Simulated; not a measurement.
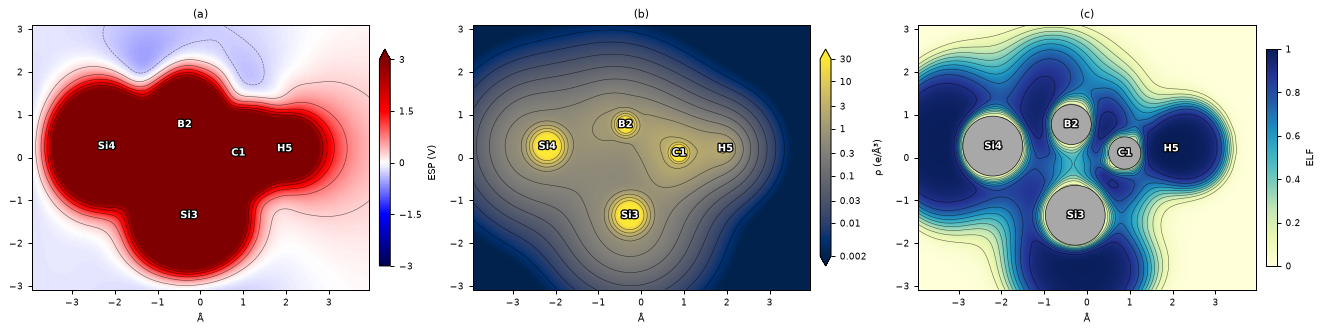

CHBSi2. (a) electrostatic potential; (b) total electron density; (c) electron localisation function on the molecular plane. Grey discs cover the atomic cores in the ELF map.

Geometry: PBE0-D3(BJ)/pcseg-1.

Theory: isolated molecule in a Gaussian basis; Kohn-Sham density functional theory, functional PBE0.

```xyz
5

C    -0.6669   -0.2781   -1.0530
B     0.5222   -0.9548   -0.6971
Si   -0.8583   -0.3459    0.7930
Si    1.3455   -1.5498    0.9112
H    -1.2741    0.1253   -1.8579
```

Read the bonding off the picture.

Answer. The plane passes through C, B, Si and H nuclei. C–B (1.41 Å): ρ is about 1.7 e/Å³ halfway; the ELF peaks at about 0.90 between the atoms: localised, covalent bonding. C–Si (1.86 Å): the density is about 0.89 e/Å³ at the midpoint; the ELF peaks at about 0.90 between the atoms; localised, covalent bonding. Si–B (1.90 Å): ρ at the midpoint is about 0.83 e/Å³; the ELF peaks at about 0.90 between the atoms; a covalent bond. C–H (1.09 Å): the density is about 2 e/Å³ at the midpoint; the ELF climbs to about 1 towards the hydrogen, as it does in any bond to H; a covalent bond by its length. Si–B (2.12 Å): ρ at the midpoint is about 0.54 e/Å³; the ELF is about 0.50 at the midpoint. The ELF also peaks beside Si3 and Si4, away from the bonds: lone-pair regions. Outside the dense part of the molecule the potential is most negative (−0.6 V) near Si4.

Timing: the run behind this (5 atoms in its input) took 13 s on one thread of Intel Xeon at 2.5 GHz (Skylake/Cascade Lake). Command: `dft run input.yaml --threads 1 --pin off --max-ram 2610MiB --events-out events.jsonl --progress --plain --runs-dir runs`. The host was shared, so the time is rough. The program was a development build.
